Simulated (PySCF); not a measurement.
```xyz
16

C     2.7792    0.1652    0.5972
Si    0.9111   -0.0953    0.8817
Si   -0.1280    0.4115   -1.1383
C    -1.9675    0.8389   -0.6173
F    -2.7844    1.0391   -1.7088
C    -2.4271   -0.2833    0.1996
O    -1.8516   -0.6602    1.1959
H     3.0082    1.1920    0.3278
H     3.3459   -0.0680    1.4931
H     3.1564   -0.4707   -0.1986
H     0.7405   -1.4904    1.2948
H     0.5106    0.8092    1.9668
H     0.2548    1.5965   -1.9203
H    -0.3004   -0.6553   -2.1345
H    -1.9523    1.7720   -0.0513
H    -3.3032   -0.8248   -0.1993
```

Geometry: GFN2-xTB.

All numbers below come from PySCF, B3LYP/def2-SVPD, SCF density, gas phase.

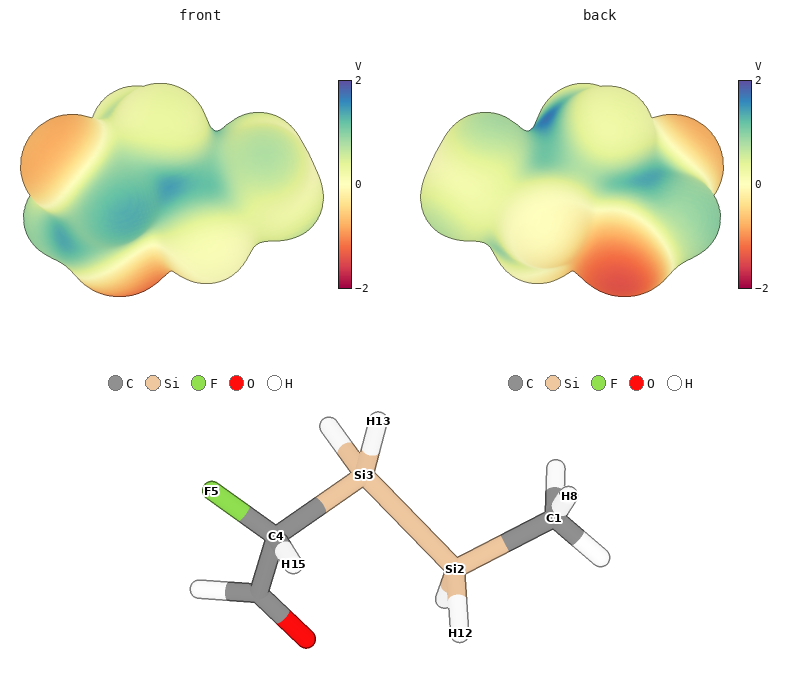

C3H9FOSi2. The electrostatic potential painted on the density surface at 0.002 e/bohr³, seen from the front and from behind; red is negative and blue positive. The bare structure is drawn below in the same view.

> Where is the surface potential most negative and most positive?

The most negative region (about −1.4 V) lies over O7, the most positive (about +1.5 V) over Si3. O7 is a likely acceptor of a hydrogen bond.

Timing: the TDDFT B3LYP/def2-SVPD run behind this (16 atoms in its input) took 95 s of wall time on one thread of Arm Neoverse N1, with a peak memory of 0.89 GiB. The host was shared with other jobs, which can slow a run.
